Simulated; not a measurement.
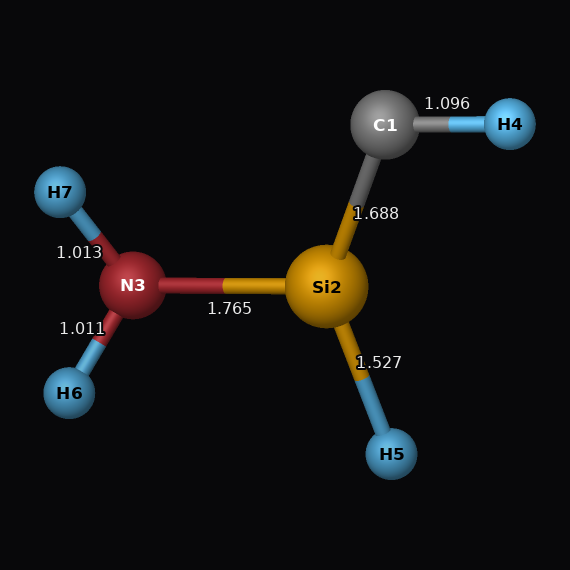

Bond lengths are marked in Å; every bond is drawn as one stick. The species has charge −1 and is a spin singlet. The computed structure is the end point of a PBE0-D4/def2-TZVPD optimisation. No frequency run is at hand to confirm it as a minimum.

Assign a bond order to each marked bond.

C1–Si2 double; C1–H4 single; Si2–N3 single; Si2–H5 single; N3–H6 single; N3–H7 single. This is one Lewis structure.

Give the structure as SMILES.

[H]/[C-]=[SiH]/N

Timing: the PBE0-D4/def2-TZVPD relaxation behind this (7 atoms in its input) took 23 s on 2 threads of Arm Neoverse V2. The host was shared, and the program was a development build.
